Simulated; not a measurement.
# Simulated STM of Cu(111)-(2x1)-Au surface alloy, part 2 of 3

Aim: Tersoff-Hamann images and vacuum spectra of Cu(111)-(2x1)-Au surface alloy.

Plane-wave DFT, PBE, built-in PAW (the session's first sound run).

So far, work function, upper face (eV): step 2 (relaxing the slab) 5.00.

## 3. Images and spectra

This step: plane-wave DFT, PBE, built-in PAW; Tersoff-Hamann images.

In the Tersoff-Hamann model the current follows the density of the states between the Fermi level and the bias, at the tip's place. That density is a faint tail, so the mesh is dense, empty bands are added and converged tightly, and narrow windows give the spectrum.

input.yaml reads:

```yaml
crystal:
  lattice:
    - [5.1053109602, 0.0, 0.0]
    - [1.27632774, 2.2106644929, 0.0]
    - [0.0, 0.0, 23.6167034153]
  atoms:
    - { symbol: Cu, position: [0.0, 0.0, 0.359914754] }
    - { symbol: Cu, position: [0.5, 0.0, 0.359914754] }
    - { symbol: Cu, position: [0.16666667, 0.33333333, 0.4481673113] }
    - { symbol: Cu, position: [0.66666667, 0.33333333, 0.4481673113] }
    - { symbol: Cu, position: [0.3332084065, 0.6667915935, 0.5361310843] }
    - { symbol: Cu, position: [0.8336816721, 0.6663183279, 0.5356556618] }
    - { symbol: Cu, position: [-0.0004987952, 0.0004987952, 0.6252609096] }
    - { symbol: Au, position: [0.4996774555, 0.0003225445, 0.637402743] }
kpoints:
  mp_grid: { grid: [12, 30, 1] }
hamiltonian:
  xc: pbe
scf:
  occupations: { method: fermi_dirac, width: 0.05 }
  convergence: { dr2_threshold: 1.0e-09 }
  n_extra_bands: 18
efield:
  axis: 3
  dipole_correction: true
  ramp_position: 0.97
  ramp_width: 0.06
output:
  band_densities:
    - { e_range: [-0.1, 0] }
    - { e_range: [-0.5, 0] }
    - { e_range: [-1.0, 0] }
    - { e_range: [0, 0.1] }
    - { e_range: [0, 0.5] }
    - { e_range: [0, 1.0] }
    - { e_range: [-2.0, -1.8] }
    - { e_range: [-1.8, -1.6] }
    - { e_range: [-1.6, -1.4] }
    - { e_range: [-1.4, -1.2] }
    - { e_range: [-1.2, -1.0] }
    - { e_range: [-1.0, -0.8] }
    - { e_range: [-0.8, -0.6] }
    - { e_range: [-0.6, -0.4] }
    - { e_range: [-0.4, -0.2] }
    - { e_range: [-0.2, 0.0] }
    - { e_range: [0.0, 0.2] }
    - { e_range: [0.2, 0.4] }
    - { e_range: [0.4, 0.6] }
    - { e_range: [0.6, 0.8] }
    - { e_range: [0.8, 1.0] }
    - { e_range: [1.0, 1.2] }
    - { e_range: [1.2, 1.4] }
    - { e_range: [1.4, 1.6] }
    - { e_range: [1.6, 1.8] }
    - { e_range: [1.8, 2.0] }
  band_residual_tolerance: 0.0001
  dos: { projected: true, e_range: [-5, 4] }
  write_potential: true
  write_density: true
  volumetric_format: npy
```

The run is started by

```bash
$ dft run input.yaml --threads 4 --pin off --max-ram 6144MiB --backend cpu --events-out ev --progress --plain --runs-dir out
```

Numbers of over 12 decimals in the logs are rounded to 6 here.

Log:

```text
Warning: crystal.symmetry: narrowed to the stabiliser of the k-point mesh — unitary ops 2 → 1; excluded 1 operation that carries a point of the 12×30×1 mesh (shift [0, 0, 0]) off the mesh (the run samples exactly the mesh kpoints.mp_grid names, as under crystal.symmetry.detect: false, and its converged state has the mesh's symmetry, not the crystal's; ε∞, the Born charges and the force constants of a linear response (`dielectric:` by the response, `phonons.method: dfpt`) are averaged over those of the crystal's operations that the state keeps within a tolerance, where `mesh_tensors`, `unaveraged_element` or `gamma_mean_max_change_ev_ang2` stands beside them; [rest of the remark cut]
[...]
Crystal: 8 atoms, lattice volume = 266.541 Å³
Basis set: ecut = 420 eV, 5261 PW (Γ)
Bands: 94, of which v1, the nominal top of the filled ones, is band 76 counted from 1 (75 counted from 0)
Symmetry: 1 space group operations
k-points: 182 of 360 (time reversal used)
[...]
SCF iter   1: F=—  HF=-59523.871859 eV  |F-HF|=—  |Δ(HF+E_count)|=         —  Δρ=2.60e-3  dr2=1.71e-1  ethr=1.77e-3  p=-0.012 e·Å  D=-7.86e-3 V/Å  ΔV_dip=0.19 eV  dr2_dipole=4.99e-2  V_vac-E_F(+/−)=4.85/4.66 eV  ⟨swp⟩=7.4  Hψ=73264  notcnv=0  defer=1022
[...]
SCF iter  13: F=-59523.876581 eV  HF=-59523.876581 eV  |F-HF|=1.08e-9  |Δ(HF+E_count)|=   1.81e-8  Δρ=2.03e-7  dr2=1.10e-10  ethr=1.00e-12  p=-0.015 e·Å  D=-1.01e-2 V/Å  ΔV_dip=0.24 eV  dr2_dipole=1.89e-11  V_vac-E_F(+/−)=5.04/4.81 eV  ⟨swp⟩=18.2  Hψ=79997  notcnv=0
SCF 1 converged in 13 iterations: F = -59523.876581 eV  dr2 = 1.10e-10
[...]
WARN: The output density's exchange-correlation potential varies sharply where the density is thin. Do not read a vacuum level from v_tot or v_xc, or from such a field of the output density. On a cell that repeats whose density bears no net charge and no dipole along the vacuum's axis use v_es (v_loc + v_h of the components); under efield.dipole_correction with no amplitude use v_es + v_field, which holds any externa [...]
SCF converged after 13 iterations
Free energy (F): -59523.876581 eV
[...]
Internal energy: -59523.850769 eV  (E = F + TS)
E sigma→0 (E₀):  -59523.863675 eV
Entropy (-TS):   -0.025811 eV (-3.226 meV/atom)
Fermi energy:    3.473126 eV
Dipole field:    D = -0.010075 V/Å  (p = -0.014841 e·Å, saw-weighted, corrected)
Work function:   Φ+ = 5.0432 eV   Φ− = 4.8053 eV
[...]
--- Band table (eV; the first three rows and the last of 182) ---
  k-point 0: bands = [... 72 lower, 1.9861, 2.0819, 2.1729, 2.2973, 3.0601, 3.3520, 4.3189, 4.8660, ... 14 higher]
  k-point 1: bands = [... 72 lower, 1.9677, 2.1326, 2.2044, 2.2375, 3.1674, 3.3843, 4.2574, 4.9059, ... 14 higher]
  k-point 2: bands = [... 72 lower, 1.9178, 2.0513, 2.0926, 2.4610, 3.3436, 3.5369, 4.1834, 5.0574, ... 14 higher]
  k-point 181: bands = [... 72 lower, 3.3925, 3.4833, 4.0566, 4.4760, 5.3352, 5.9472, 7.5273, 7.8056, ... 14 higher]
--- Band densities, each state counted as filled ---
  window                                       electrons  max residual (eV)  cut levels
  e_range: [-0.1, 0]                            0.394444             3.9e-6           0
  e_range: [-0.5, 0]                            1.316667             3.9e-6           0
  e_range: [-1, 0]                              2.744444             3.9e-6           0
  e_range: [0, 0.1]                             0.327778             1.7e-5           0
  e_range: [0, 0.5]                             1.083333             5.0e-5           0
  e_range: [0, 1]                               2.450000             5.0e-5           0
  e_range: [-2, -1.8]                           6.094444             1.1e-6           0
  e_range: [-1.8, -1.6]                         6.900000             1.2e-6           0
  e_range: [-1.6, -1.4]                         5.522222             9.9e-7           0
  e_range: [-1.4, -1.2]                         1.166667             1.8e-6           0
  e_range: [-1.2, -1]                           0.633333             1.6e-6           0
  e_range: [-1, -0.8]                           0.505556             1.7e-6           0
  e_range: [-0.8, -0.6]                         0.588889             1.5e-6           0
  e_range: [-0.6, -0.4]                         0.583333             2.1e-6           0
  e_range: [-0.4, -0.2]                         0.411111             2.0e-6           0
  e_range: [-0.2, 0]                            0.655556             3.9e-6           0
  e_range: [0, 0.2]                             0.527778             4.0e-5           0
  e_range: [0.2, 0.4]                           0.433333             4.9e-5           0
  e_range: [0.4, 0.6]                           0.472222             5.0e-5           0
  e_range: [0.6, 0.8]                           0.666667             3.5e-5           0
  e_range: [0.8, 1]                             0.350000             2.8e-5           0
  e_range: [1, 1.2]                             0.494444             4.8e-5           0
  e_range: [1.2, 1.4]                           0.500000             5.0e-5           0
  e_range: [1.4, 1.6]                           0.533333             4.8e-5           0
  e_range: [1.6, 1.8]                           0.466667             3.2e-5           0
  e_range: [1.8, 2]                             0.472222             4.7e-5           0
```

Elapsed: 3.9 min, on 4 threads of Arm Neoverse V1, shared host; peak memory 4.3 GiB; 16 min of CPU time.

Numbers from this step:

```yaml
energy_at_zero_smearing: -59523.8637 eV
work_function_upper_face: 5.043 eV
work_function_lower_face: 4.805 eV
dipole_along_the_normal: -0.01484 e·Å
decay_constant_at_minus_0p1_v: 1.167 Å⁻¹
decay_constant_at_minus_0p5_v: 1.195 Å⁻¹
decay_constant_at_minus_1_v: 1.216 Å⁻¹
decay_constant_at_plus_0p1_v: 1.185 Å⁻¹
decay_constant_at_plus_0p5_v: 1.157 Å⁻¹
decay_constant_at_plus_1_v: 1.140 Å⁻¹
step_between_the_vacuum_levels: 0.2379 eV
```

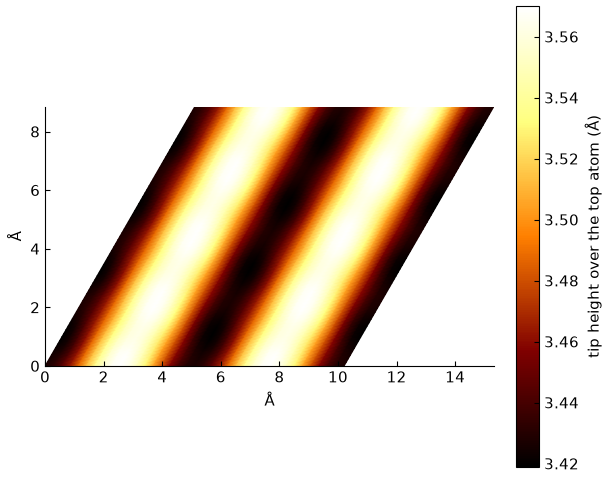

Tip height over the top atom over a1 and a2. Constant current at the density 1.135e-05 e/Å^3, sample bias +0.1 V. The cell is repeated, with its origin at the lower left corner.

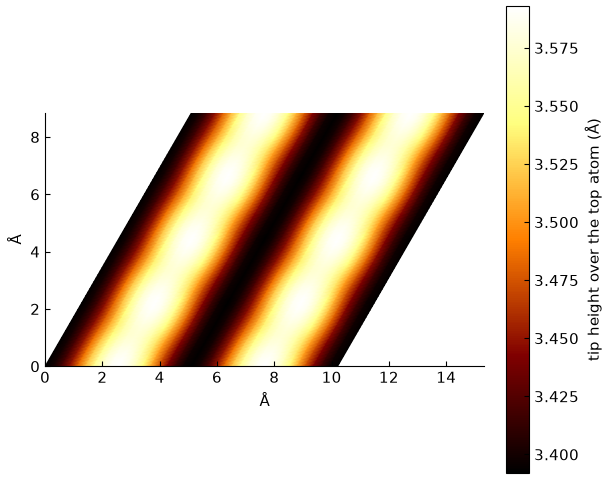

Tip height over the top atom over a1 and a2. Constant current at the density 1.129e-04 e/Å^3, sample bias +1 V. The cell is repeated, with its origin at the lower left corner.

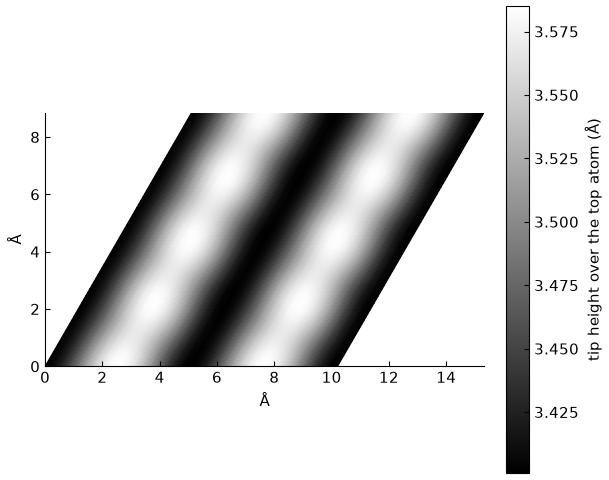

Tip height over the top atom over a1 and a2. Constant current at the density 3.636e-05 e/Å^3, sample bias -0.5 V. The cell is repeated, with its origin at the lower left corner.

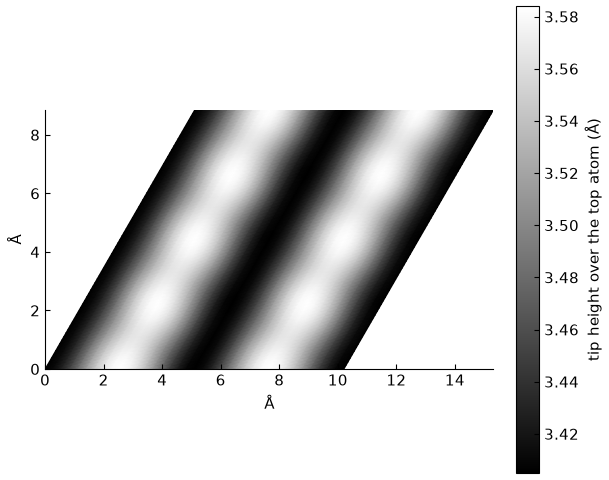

Tip height over the top atom over a1 and a2. Constant current at the density 5.987e-05 e/Å^3, sample bias -1 V. The cell is repeated, with its origin at the lower left corner.

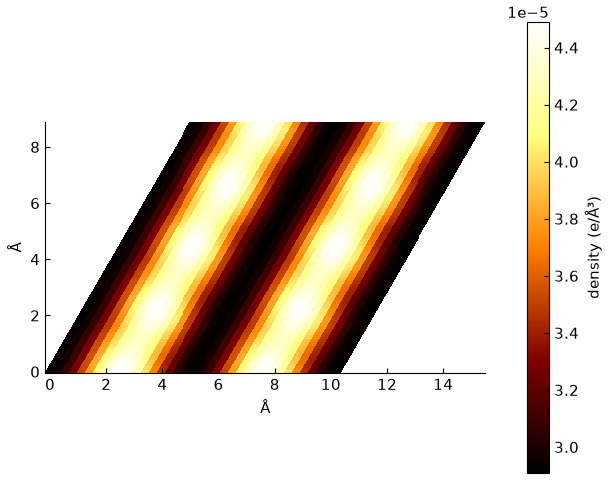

Density over a1 and a2. Constant height 3.5 Å over the top atom, sample bias -0.5 V. The cell is repeated, with its origin at the lower left corner.

The local density of states 4 A over the top atom by energy, zero at the Fermi level; values in e/(Å³ eV):

```
energy (eV)  mean over the cell  over Au (atom 8)  over Cu (atom 7)
      -1.90              8.5e-6            1.2e-5            6.3e-6
      -1.70              5.8e-6            7.4e-6            5.0e-6
      -1.50              5.7e-6            6.9e-6            4.8e-6
      -1.30              1.3e-5            1.6e-5            1.1e-5
      -1.10              1.2e-5            1.4e-5            1.0e-5
      -0.90              1.0e-5            1.2e-5            8.4e-6
      -0.70              1.5e-5            1.7e-5            1.3e-5
      -0.50              1.7e-5            2.0e-5            1.4e-5
      -0.30              2.4e-5            2.9e-5            2.0e-5
      -0.10              2.3e-5            2.7e-5            1.9e-5
      -0.05              2.7e-5            3.1e-5            2.3e-5
       0.05              3.5e-5            4.0e-5            3.0e-5
       0.10              3.2e-5            3.7e-5            2.7e-5
       0.30              3.4e-5            4.0e-5            2.8e-5
       0.50              4.0e-5            4.8e-5            3.3e-5
       0.70              3.9e-5            4.7e-5            3.1e-5
       0.90              3.7e-5            4.4e-5            3.1e-5
       1.10              5.3e-5            6.3e-5            4.4e-5
       1.30              3.8e-5            4.8e-5            3.0e-5
       1.50              4.7e-5            5.6e-5            3.8e-5
       1.70              6.4e-5            7.8e-5            5.0e-5
       1.90              5.4e-5            6.7e-5            4.3e-5
```

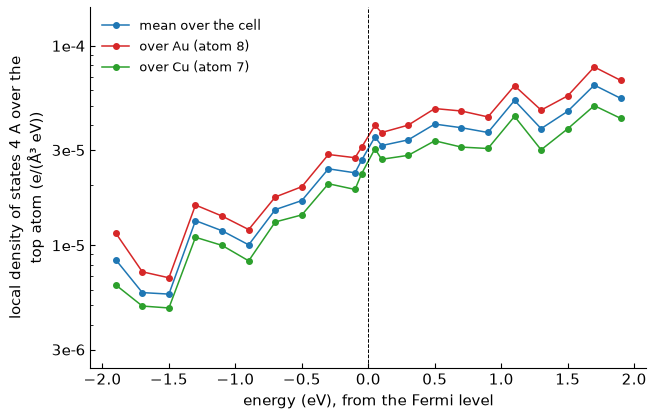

Local density of states 4 A over the top atom against energy.

States from 0 to 1 eV. The planar mean of the window's density by height over the top atom:

```
height over the top atom (Å)  planar mean of the window's density (e/Å³)
                        1.50                                     0.00727
                        1.75                                     0.00461
                        2.00                                     0.00283
                        2.25                                     0.00170
                        2.50                                     0.00101
                        2.75                                      5.9e-4
                        3.00                                      3.4e-4
                        3.25                                      2.0e-4
                        3.50                                      1.1e-4
                        3.75                                      6.4e-5
                        4.00                                      3.6e-5
                        4.25                                      2.0e-5
                        4.50                                      1.1e-5
                        4.75                                      6.4e-6
                        5.00                                      3.6e-6
                        5.25                                      2.0e-6
                        5.50                                      1.1e-6
                        5.75                                      6.3e-7
                        6.00                                      3.5e-7
                        6.25                                      2.0e-7
                        6.50                                      1.1e-7
                        6.75                                      6.3e-8
                        7.00                                      3.6e-8
```

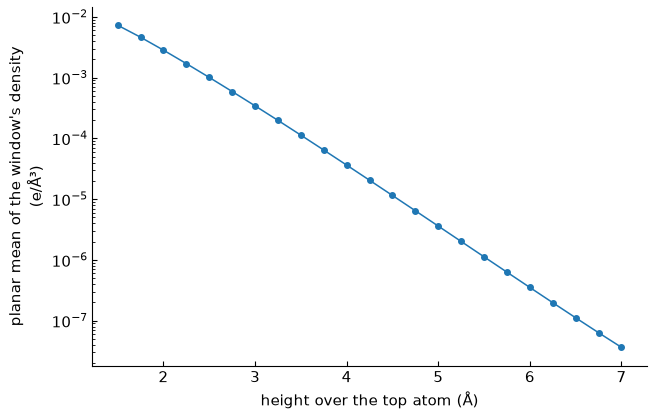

Planar mean of the window's density against height over the top atom.

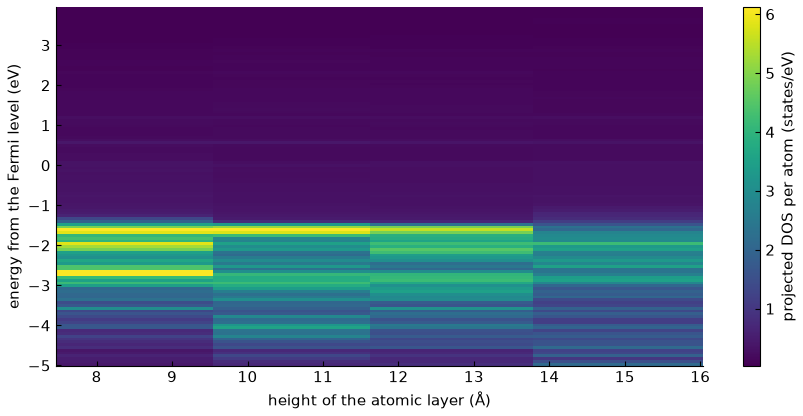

Projected DOS per atom over height of the atomic layer and energy from the Fermi level. Layers: Cu2 Cu2 Cu2 CuAu from below.

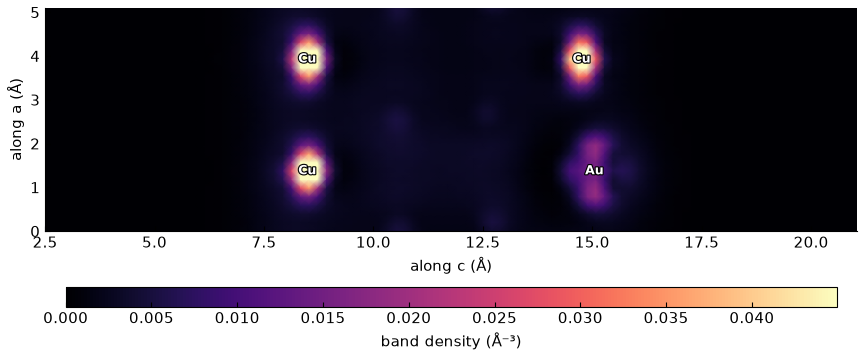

Band density in the ca plane at fractional y = 0.000, with atoms of Cu and Au within 0.2 Å of it. The map starts off the cell's origin, so that atoms lie inside it. The far vacuum is left out of the map.

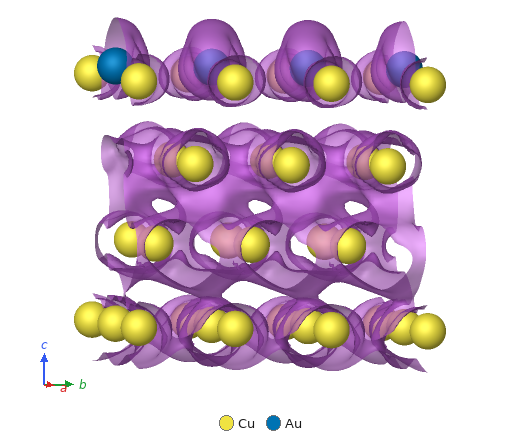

Surface of band density = 0.0025 Å⁻³, which holds about 70 % of the integral of its size. 1×3×1 cells are drawn.

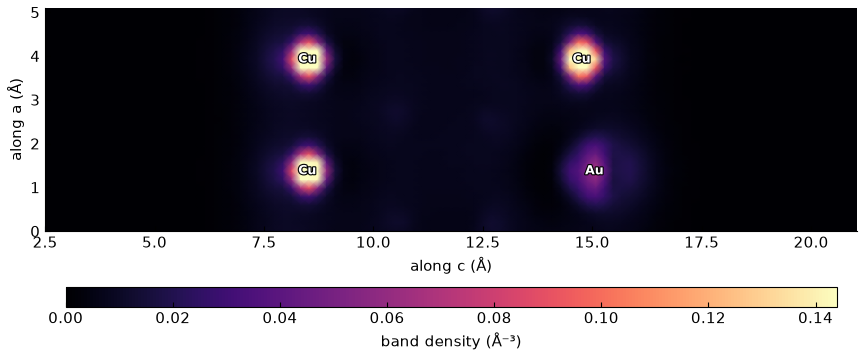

Band density in the ca plane at fractional y = 0.000, with atoms of Cu and Au within 0.2 Å of it. The map starts off the cell's origin, so that atoms lie inside it. The far vacuum is left out of the map.

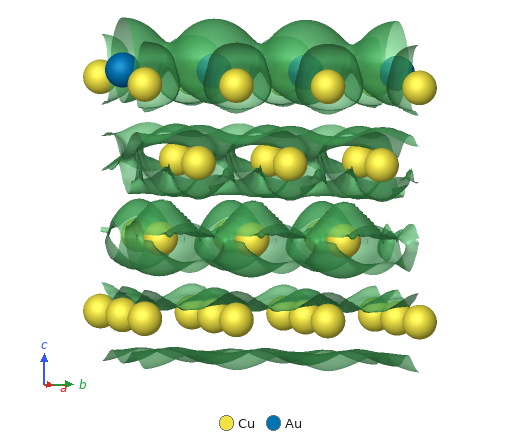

Surface of band density = 0.0076 Å⁻³, which holds about 70 % of the integral of its size. 1×3×1 cells are drawn.

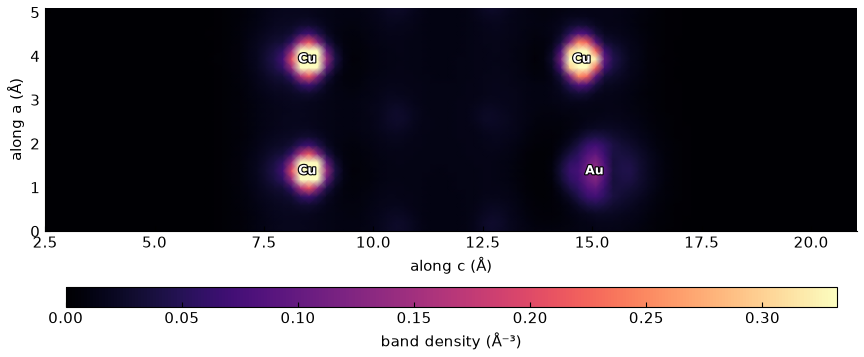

Band density in the ca plane at fractional y = 0.000, with atoms of Cu and Au within 0.2 Å of it. The map starts off the cell's origin, so that atoms lie inside it. The far vacuum is left out of the map.

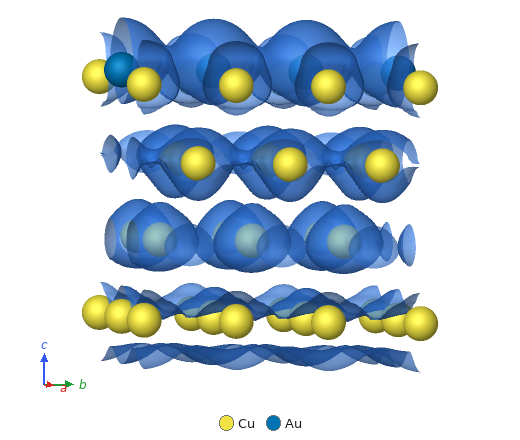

Surface of band density = 0.015 Å⁻³, which holds about 70 % of the integral of its size. 1×3×1 cells are drawn.

By hand: a state at energy E under a flat barrier decays with κ = 0.512 √(barrier in eV) Å⁻¹. For the window at +0.1 V the mean barrier is 5.04 − (+0.05) = 4.99 eV, so κ = 1.14 Å⁻¹ for states at the zone centre; the fit gives 1.18 Å⁻¹. It is larger, as for states with momentum along the surface, which decay faster.

Over the biases and setpoints the corrugation runs from 0.15 to 0.20 Å.

(Part 2 of 3 ends here.)

[Logs are printed without paths, hosts, clocks, repeated set-up lines and the standing remarks that a program may print on its own settings, such as how far it seeks lower states.]

[Hosts, paths, dates, database ids (printed as entryN), source tags and the programs' standing remarks are cut or masked in the printed files.]
